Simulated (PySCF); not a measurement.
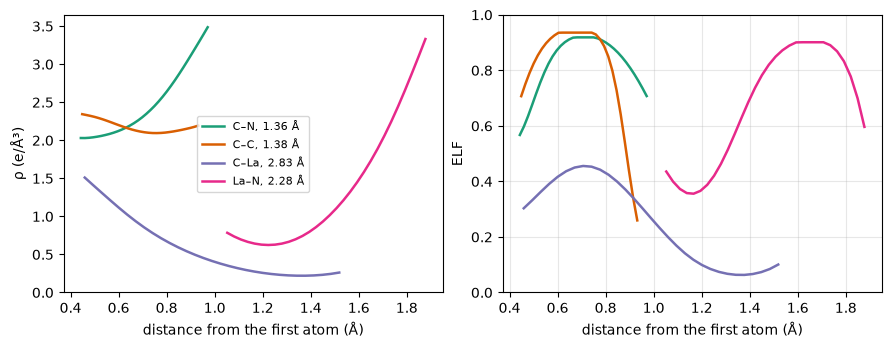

Figure 1: C$_{5}$H$_{5}$LaN (charge +3). Electron density and ELF along straight lines between neighbouring atoms. The curves leave out the atomic cores.

Core potentials replace the inner electrons of La.

Computed with RKS PBE0, La lcecp-1-SVP with ECP46, N def2-SVP, C def2-SVP, H def2-SVP; non-relativistic Hamiltonian with scalar-relativistic core potentials where named; density fitting (PySCF).

```xyz
12

La   -0.3315    0.0000   -1.2415
N     0.2616    0.0000    0.9557
C     1.3583    0.0000    1.7646
C    -0.9905    0.0000    1.5062
C     1.2061    0.0000    3.1445
C    -1.2150    0.0000    2.8683
C    -0.0812    0.0000    3.7038
H     2.3498    0.0000    1.2980
H    -1.8816    0.0000    0.8298
H     2.0987    0.0000    3.7805
H    -2.2319    0.0000    3.2747
H    -0.2093    0.0000    4.7940
```

### Compare the contacts.

C–N (1.36 Å): ρ is about 2.3 e/Å³ halfway, with its minimum of 2 e/Å³ about 0.5 Å from C; the ELF peaks at about 0.90 between the atoms (localised, covalent bonding).
C–C (1.38 Å): the density is about 2.1 e/Å³ at the midpoint; the ELF peaks at about 0.95 between the atoms: localised, covalent bonding.
C–La (2.83 Å): the density is about 0.22 e/Å³ at the midpoint; the ELF is about 0.05 at the midpoint.
La–N (2.28 Å): ρ at the midpoint is about 0.67 e/Å³; the ELF peaks at about 0.90 in the valence shell of N, 0.7 Å from its nucleus, and drops to about 0.35 between the two atoms: a largely ionic contact.

Timing: the PySCF run behind this (12 atoms in its input) needed 30 s on 4 threads of Intel Xeon at 2.7 GHz. The host was shared, so the time is rough.
